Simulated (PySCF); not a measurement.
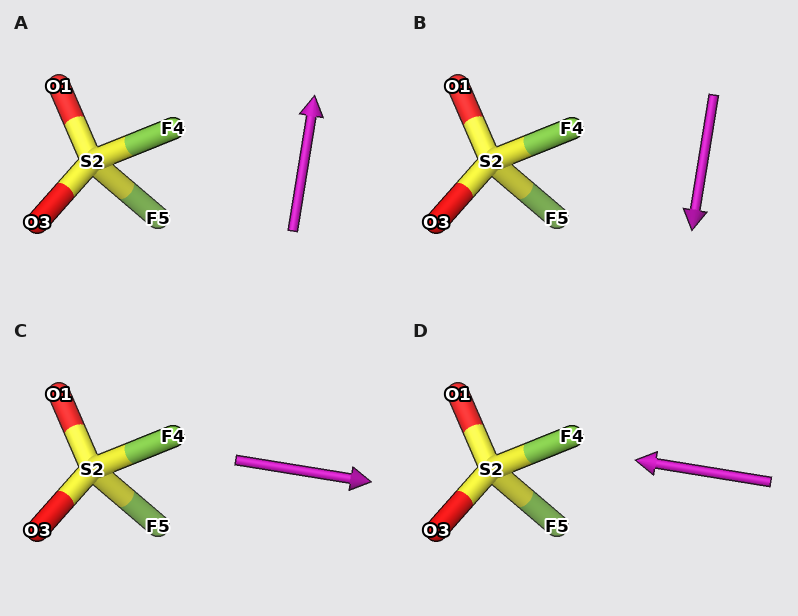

The same molecule four times, each with an arrow. The geometry was computed by an optimisation with GFN2-xTB. No frequency run is at hand to confirm it as a minimum. Method: ωB97X-D/def2-SVPD, gas phase (PySCF 2.14.0).

Which arrow points along the dipole moment, from the negative to the positive end?

Answer. C. The dipole moment is 0.57 D; it points from the side of O1, O3 to the side of F4, F5 (the outermost atoms at the two ends).

The TDDFT wB97X-D/def2-SVPD run behind this (5 atoms in its input) took 6.5 s of wall time on one thread of Intel Xeon 6975P-C, with a peak memory of 0.48 GiB. The host was shared, so the time is rough.
